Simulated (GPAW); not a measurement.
# SiH$_{4}$O: geometry relaxation (part 1 of 4)

SiH$_{4}$O, SMILES O[SiH3], computed with BLYP/dz(dzp), dispersion TS, scalar-relativistic datasets (GPAW 26.7.0).

The atoms were displaced at random from an optimised geometry.

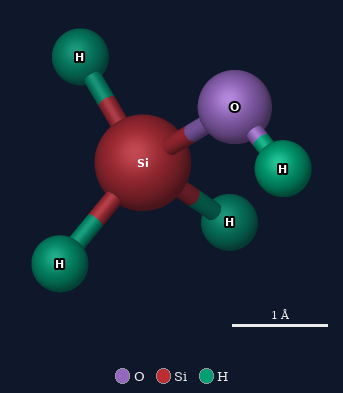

**Figure 1.** The starting structure (ball-and-stick view, seen at a tilt).

### Input file (calc.py)
```python
from ase import Atoms
from ase.calculators.vdwcorrection import vdWTkatchenko09prl
from ase.io import write
from ase.optimize.sciopt import SciPyFminCG
from gpaw import GPAW, setup_paths
from gpaw.analyse.hirshfeld import HirshfeldPartitioning
from gpaw.analyse.vdwradii import vdWradii
from gpaw.atom.configurations import parameters
from gpaw.atom.generator import Generator
from gpaw.mpi import world

# Set up the molecule
system = Atoms(['O', 'Si', 'H', 'H', 'H', 'H'],
    positions=[[  0.660654,  -1.062738,   0.459220],
               [  0.010749,   0.382324,  -0.115644],
               [  0.049635,  -1.595184,   0.895420],
               [ -1.115241,   0.045591,  -1.105606],
               [  1.026328,   1.069982,  -0.866085],
               [ -0.626193,   1.174332,   0.891079]])
system.center(vacuum=5.0)

# No datasets are shipped for this functional: make them
for symbol in ['H', 'O', 'Si']:
    Generator(symbol, xcname='BLYP', scalarrel=True, nofiles=True, txt=None).run(**parameters[symbol])
setup_paths.insert(0, '.')

# Ground state
dft = GPAW(mode='lcao',
           basis='dz(dzp)',
           h=0.22,
           xc='BLYP',
           maxiter=100,
           symmetry='off',
           legacy_gpaw=True,
           txt='-')
system.calc = vdWTkatchenko09prl(HirshfeldPartitioning(dft), vdWradii(system.get_chemical_symbols(), 'PBE', world=world))

opt = SciPyFminCG(system, trajectory='gs.traj')
converged = opt.run(fmax=0.05, steps=100)
print('Converged:', converged)
print(f'Final energy: {system.get_potential_energy():.5f} eV')
print(f'r(H5-Si1) = {system.get_distance(5, 1):.4f} Ang')
print(f'r(H3-Si1)               {system.get_distance(3, 1):.4f} Ang')
write('relaxed.xyz', system)
```

Launch command:
```bash
python3 -u calc.py | tee calc.out
```

### Log
```
___ ___ ___ _ _ _
 |   |   |_  | | | |
 | | | | | . | | | |
 |__ |  _|___|_____|  26.7.0
 |___|_|

units:  Angstrom and eV
cores:  1
OpenMP: False

Versions:
  Python: 3.12.14
  ASE:    3.29.0
  Numpy:  2.5.5
  Scipy:  1.18.1
  Libxc:  7.0.0

        _gpaw.cpython-312-aarch64-linux-gnu.so

Input parameters:
  basis: dz(dzp)
  h: 0.22
  maxiter: 100
  mode: lcao
  symmetry: off
  xc: BLYP

System changes: positions, numbers, cell, pbc, initial_charges, initial_magmoms

Initialize ...

species:
  O:
    name:    Oxygen
    Z:       8.0
    valence: 6
    core:    2
    charge:  0.0  # [|e|]
    file:    O.BLYP
    compensation charges:
      type: gauss
      rc: 0.21  # [Å]
      lmax: 2
    cutoffs:
      filter: 1.17  # [Å]
      core: 0.83  # [Å]
    projectors
    | kind |    occ | energy [eV] | rcut [Å] |
    |------|--------|-------------|----------|
    |   2s |  2.000 |     -23.831 |    0.688 |
    |   2p |  4.000 |      -9.023 |    0.598 |
    |    s |        |       3.380 |    0.688 |
    |    p |        |      18.189 |    0.598 |
    |    d |        |       0.000 |    0.619 |

    LCAO basis set for O:
      Name: dz(dzp)
      File: O.dzp.basis.gz
      Number of radial functions: 4
      Number of spherical harmonics: 8
        l=0, rc=4.3438 Bohr: 2s-sz confined orbital
        l=1, rc=5.3906 Bohr: 2p-sz confined orbital
        l=0, rc=2.2969 Bohr: 2s-dz split-valence wave
        l=1, rc=2.8906 Bohr: 2p-dz split-valence wave
      Number of RI-basis functions 0

  Si:
    name:    Silicon
    Z:       14.0
    valence: 4
    core:    10
    charge:  0.0  # [|e|]
    file:    Si.BLYP
    compensation charges:
      type: gauss
      rc: 0.33  # [Å]
      lmax: 2
    cutoffs:
      filter: 1.86  # [Å]
      core: 2.06  # [Å]
    projectors
    | kind |    occ | energy [eV] | rcut [Å] |
    |------|--------|-------------|----------|
    |   3s |  2.000 |     -10.683 |    1.058 |
    |   3p |  2.000 |      -3.928 |    1.058 |
    |    s |        |      16.528 |    1.058 |
    |    p |        |      23.284 |    1.058 |
    |    d |        |       0.000 |    1.058 |

    LCAO basis set for Si:
      Name: dz(dzp)
      File: Si.dzp.basis.gz
      Number of radial functions: 4
      Number of spherical harmonics: 8
        l=0, rc=6.8594 Bohr: 3s-sz confined orbital
        l=1, rc=9.0625 Bohr: 3p-sz confined orbital
        l=0, rc=3.8906 Bohr: 3s-dz split-valence wave
        l=1, rc=5.2344 Bohr: 3p-dz split-valence wave
      Number of RI-basis functions 0

  H:
    name:    Hydrogen
    Z:       1.0
    valence: 1
    core:    0
    charge:  0.0  # [|e|]
    file:    H.BLYP
    compensation charges:
      type: gauss
      rc: 0.15  # [Å]
      lmax: 2
    cutoffs:
      filter: 0.85  # [Å]
      core: 0.53  # [Å]
    projectors
    | kind |    occ | energy [eV] | rcut [Å] |
    |------|--------|-------------|----------|
    |   1s |  1.000 |      -6.535 |    0.476 |
    |    s |        |      20.676 |    0.476 |
    |    p |        |       0.000 |    0.476 |

    LCAO basis set for H:
      Name: dz(dzp)
      File: H.dzp.basis.gz
      Number of radial functions: 2
      Number of spherical harmonics: 2
        l=0, rc=6.4219 Bohr: 1s-sz confined orbital
        l=0, rc=3.6094 Bohr: 1s-dz split-valence wave
      Number of RI-basis functions 0

Reference energy: -9984.135841  # eV

Spin-paired calculation

Convergence criteria:
 Maximum [total energy] change in last 3 cyles: 0.0005 eV / valence electron
 Maximum integral of absolute [dens]ity change: 0.0001 electrons / valence electron
 Maximum integral of absolute [eigenst]ate change: 4e-08 eV^2 / valence electron
 Maximum number of scf [iter]ations: 100
 (Square brackets indicate name in SCF output, whereas a 'c' in
 the SCF output indicates the quantity has converged.)

Symmetries present (total): 1

  ( 1  0  0)
  ( 0  1  0)
  ( 0  0  1)

1 k-point (Gamma)
1 k-point in the irreducible part of the Brillouin zone
       k-points in crystal coordinates                weights
   0:     0.00000000    0.00000000    0.00000000          1/1

Wave functions: LCAO
  Diagonalizer: Serial LAPACK
  Atomic Correction: dense with blas
  Data-type: float

Occupation numbers: # Zero width

Eigensolver
   LCAO using direct dense diagonalizer

Densities:
  Coarse grid: 56*60*56 grid
  Fine grid: 112*120*112 grid
  Total Charge: 0.000000

Density mixing:
  Method: separate
  Backend: msr1
  Linear mixing parameter: 0.05
  old densities: 10
  Width of damping distribution: 1.1
  Damping of long wavelength oscillations: 1  # (no daming)

Hamiltonian:
  XC and Coulomb potentials evaluated on a 112*120*112 grid
  Using the BLYP Exchange-Correlation functional
  Interpolation: tri-quintic (5. degree polynomial)
  Poisson solver: FastPoissonSolver using
    Stencil: 6*3+1=19 point O(h^6) finite-difference Laplacian
    FFT axes: []
    FST axes: [np.int64(0), np.int64(2), np.int64(1)]

XC parameters: BLYP with 2 nearest neighbor stencil

Memory estimate:
  Process memory now: 264.25 MiB
  Calculator: 93.54 MiB
    Density: 67.16 MiB
      Arrays: 36.28 MiB
      Localized functions: 3.65 MiB
      Mixer: 27.23 MiB
    Hamiltonian: 24.00 MiB
      Arrays: 23.73 MiB
      XC: 0.00 MiB
      Poisson: 0.00 MiB
      vbar: 0.27 MiB
    Wavefunctions: 2.37 MiB
      C [qnM]: 0.00 MiB
      S, T [2 x qmm]: 0.01 MiB
      P [aqMi]: 0.00 MiB
      BasisFunctions: 2.36 MiB
      Eigensolver: 0.00 MiB

Total number of cores used: 1

Number of atoms: 6
Number of atomic orbitals: 24
Number of bands in calculation: 12
Number of valence electrons: 14
Bands to converge: occupied

... initialized

Initializing position-dependent things.

Density initialized from atomic densities
         .-----------------------------.
        /|                             |
       / |                             |
      /  |                             |
     /   |                             |
    /    |                             |
   /     |                             |
  /      |                             |
 *       |                             |
 |       |         H                   |
 |       |                             |
 |       |         H Oi                |
 |       |             H               |
 |       |        H                    |
 |       |                             |
 |       .-----------------------------.
 |      /                             /
 |     /                             /
 |    /                             /
 |   /                             /
 |  /                             /
 | /                             /
 |/                             /
 *-----------------------------*

Atomic positions and initial magnetic moments

Positions:
   0 O      6.775895    5.532446    6.564826    ( 0.0000,  0.0000,  0.0000)
   1 Si     6.125990    6.977508    5.989962    ( 0.0000,  0.0000,  0.0000)
   2 H      6.164876    5.000000    7.001026    ( 0.0000,  0.0000,  0.0000)
   3 H      5.000000    6.640775    5.000000    ( 0.0000,  0.0000,  0.0000)
   4 H      7.141569    7.665166    5.239521    ( 0.0000,  0.0000,  0.0000)
   5 H      5.489048    7.769516    6.996685    ( 0.0000,  0.0000,  0.0000)

Unit cell:
           periodic     x           y           z      points  spacing
  1. axis:    no    12.141569    0.000000    0.000000    56     0.2168
  2. axis:    no     0.000000   12.769516    0.000000    60     0.2128
  3. axis:    no     0.000000    0.000000   12.001026    56     0.2143

  Lengths:  12.141569  12.769516  12.001026
  Angles:   90.000000  90.000000  90.000000

Effective grid spacing dv^(1/3) = 0.2146

iter:   1 00:00:02   -24.294614        c
iter:   2 00:00:02   -23.858144        c -0.65
iter:   3 00:00:03   -22.095960        c -0.69
iter:   4 00:00:03   -22.013324        c -1.25
iter:   5 00:00:04   -22.006131        c -1.75
iter:   6 00:00:04   -22.005312        c -2.21
iter:   7 00:00:05   -22.005242c       c -2.86
iter:   8 00:00:05   -22.005229c       c -3.43
iter:   9 00:00:06   -22.005229c       c -4.01c

Converged after 9 iterations.

Dipole moment: (-0.306590, 0.103933, 0.115190) |e|*Ang

Energy contributions relative to reference atoms: (reference = -9984.135841)

Kinetic:        +31.891487
Potential:      -30.351358
External:        +0.000000
XC:             -23.978808
Entropy (-ST):   +0.000000
Local:           +0.433450
SIC:             +0.000000
--------------------------
Free energy:    -22.005229
Extrapolated:   -22.005229

 Band  Eigenvalues  Occupancy
    0    -25.30326    2.00000
    1    -14.31101    2.00000
    2    -11.63406    2.00000
    3     -9.28343    2.00000
    4     -8.91285    2.00000
    5     -7.51157    2.00000
    6     -6.62708    2.00000
    7      0.00003    0.00000
    8      1.94501    0.00000
    9      2.18676    0.00000
   10      2.92605    0.00000
   11      3.60047    0.00000

Fermi level: -3.31353

Gap: 6.627 eV
Transition (v -> c):
  (s=0, k=0, n=6, [0.00, 0.00, 0.00]) -> (s=0, k=0, n=7, [0.00, 0.00, 0.00])
No difference between direct/indirect transitions

Forces in eV/Ang:
  0 O     3.42449    1.41690   -1.43499
  1 Si   -1.24066   -0.21616   -1.81213
  2 H    -2.57535   -3.14094    2.31592
  3 H     0.07991    0.13282    0.02525
  4 H     1.04064    0.71690   -0.49796
  5 H    -0.56731    1.09608    1.30840

vdWTkatchenko09prl
vdW correction: -0.1629299324486571
Energy:         -22.168158969043652

Forces in eV/Ang:
  0 O     3.40548    1.45903   -1.45692
  1 Si   -1.24294   -0.15026   -1.83900
  2 H    -2.57892   -3.17989    2.33599
  3 H     0.12484    0.14051    0.06945
  4 H     0.99926    0.68164   -0.46960
  5 H    -0.54600    1.05457    1.26456
             Step     Time          Energy          fmax
SciPyFminCG:    0 00:00:08      -22.168159        4.713740
System changes: positions

Initializing position-dependent things.

Density initialized from wave functions
         .-----------------------------.
        /|                             |
       / |                             |
      /  |                             |
     /   |                             |
    /    |                             |
   /     |                             |
  /      |                             |
 *       |                             |
 |       |         H                   |
 |       |                             |
 |       |         HSO                 |
 |       |             H               |
 |       |        H                    |
 |       |                             |
 |       .-----------------------------.
 |      /                             /
 |     /                             /
 |    /                             /
 |   /                             /
 |  /                             /
 | /                             /
 |/                             /
 *-----------------------------*

Atomic positions and initial magnetic moments

Positions:
   0 O      6.824545    5.553289    6.544013    ( 0.0000,  0.0000,  0.0000)
   1 Si     6.108234    6.975361    5.963691    ( 0.0000,  0.0000,  0.0000)
   2 H      6.128034    4.954573    7.034397    ( 0.0000,  0.0000,  0.0000)
   3 H      5.001783    6.642782    5.000992    ( 0.0000,  0.0000,  0.0000)
   4 H      7.155844    7.674904    5.232812    ( 0.0000,  0.0000,  0.0000)
   5 H      5.481248    7.784581    7.014750    ( 0.0000,  0.0000,  0.0000)

Unit cell:
           periodic     x           y           z      points  spacing
  1. axis:    no    12.141569    0.000000    0.000000    56     0.2168
  2. axis:    no     0.000000   12.769516    0.000000    60     0.2128
  3. axis:    no     0.000000    0.000000   12.001026    56     0.2143

  Lengths:  12.141569  12.769516  12.001026
  Angles:   90.000000  90.000000  90.000000

Effective grid spacing dv^(1/3) = 0.2146

iter:   1 00:00:09   -22.309411        c
iter:   2 00:00:09   -22.298634        c -1.69
iter:   3 00:00:10   -22.255024        c -1.73
iter:   4 00:00:10   -22.253083        c -2.25
iter:   5 00:00:11   -22.253075c       c -2.69
iter:   6 00:00:11   -22.253068c       c -3.07
iter:   7 00:00:12   -22.253067c       c -3.73
iter:   8 00:00:12   -22.253067c       c -4.44c

Converged after 8 iterations.

Dipole moment: (-0.346966, 0.075471, 0.090057) |e|*Ang

Energy contributions relative to reference atoms: (reference = -9984.135841)

Kinetic:        +25.640446
Potential:      -25.988680
External:        +0.000000
XC:             -22.329868
Entropy (-ST):   +0.000000
Local:           +0.425036
SIC:             +0.000000
--------------------------
Free energy:    -22.253067
Extrapolated:   -22.253067

 Band  Eigenvalues  Occupancy
    0    -24.57495    2.00000
    1    -13.89856    2.00000
    2    -11.37530    2.00000
    3     -9.11015    2.00000
    4     -8.93453    2.00000
    5     -7.55131    2.00000
    6     -6.57567    2.00000
    7     -0.36563    0.00000
    8      1.81274    0.00000
    9      2.11962    0.00000
   10      2.47712    0.00000
   11      3.21225    0.00000

Fermi level: -3.47065

Gap: 6.210 eV
Transition (v -> c):
  (s=0, k=0, n=6, [0.00, 0.00, 0.00]) -> (s=0, k=0, n=7, [0.00, 0.00, 0.00])
No difference between direct/indirect transitions

Forces in eV/Ang:
  0 O    -0.46660   -2.11605    1.39134
  1 Si   -0.87293    0.53806   -1.00402
  2 H     1.22135    0.40197   -0.53109
  3 H    -0.26332    0.00591   -0.27944
  4 H     0.70870    0.59085   -0.37778
  5 H    -0.27567    0.66888    0.71478

vdWTkatchenko09prl
vdW correction: -0.16193312731266493
Energy:         -22.414999875755964

Forces in eV/Ang:
  0 O    -0.48379   -2.07332    1.36924
  1 Si   -0.87655    0.53542   -0.99907
  2 H     1.21694    0.42807   -0.54450
  3 H    -0.21937    0.01401   -0.23701
  4 H     0.67024    0.55446   -0.34944
  5 H    -0.25593    0.63099    0.67457
SciPyFminCG:    1 00:00:14      -22.415000        2.531307
System changes: positions

Initializing position-dependent things.

Density initialized from wave functions
         .-----------------------------.
        /|                             |
       / |                             |
      /  |                             |
     /   |                             |
    /    |                             |
   /     |                             |
  /      |                             |
 *       |                             |
 |       |         H                   |
 |       |                             |
 |       |         HSO                 |
 |       |              H              |
 |       |        H                    |
 |       |                             |
 |       .-----------------------------.
 |      /                             /
 |     /                             /
 |    /                             /
 |   /                             /
 |  /                             /
 | /                             /
 |/                             /
 *-----------------------------*

Atomic positions and initial magnetic moments

Positions:
   0 O      6.837081    5.532002    6.555254    ( 0.0000,  0.0000,  0.0000)
   1 Si     6.088614    6.982152    5.938917    ( 0.0000,  0.0000,  0.0000)
   2 H      6.130692    4.942529    7.039959    ( 0.0000,  0.0000,  0.0000)
   3 H      4.999363    6.643785    4.998003    ( 0.0000,  0.0000,  0.0000)
   4 H      7.171125    7.686717    5.225139    ( 0.0000,  0.0000,  0.0000)
   5 H      5.474474    7.799618    7.031608    ( 0.0000,  0.0000,  0.0000)

Unit cell:
           periodic     x           y           z      points  spacing
  1. axis:    no    12.141569    0.000000    0.000000    56     0.2168
  2. axis:    no     0.000000   12.769516    0.000000    60     0.2128
  3. axis:    no     0.000000    0.000000   12.001026    56     0.2143

  Lengths:  12.141569  12.769516  12.001026
  Angles:   90.000000  90.000000  90.000000

Effective grid spacing dv^(1/3) = 0.2146

iter:   1 00:00:15   -22.352786        c
iter:   2 00:00:15   -22.350738        c -1.96
iter:   3 00:00:16   -22.343108        c -2.01
iter:   4 00:00:16   -22.342628        c -2.56
iter:   5 00:00:17   -22.342572c       c -2.90
iter:   6 00:00:17   -22.342564c       c -3.39
iter:   7 00:00:18   -22.342564c       c -4.06c

Converged after 7 iterations.

Dipole moment: (-0.379690, 0.098132, 0.045344) |e|*Ang

Energy contributions relative to reference atoms: (reference = -9984.135841)

Kinetic:        +22.420827
Potential:      -23.506259
External:        +0.000000
XC:             -21.679599
Entropy (-ST):   +0.000000
Local:           +0.422467
SIC:             +0.000000
--------------------------
Free energy:    -22.342564
Extrapolated:   -22.342564
```

The GPAW run behind this (6 atoms in its input) took 4.7 min of wall time on one thread of Arm Neoverse V1. The host was shared with other jobs.
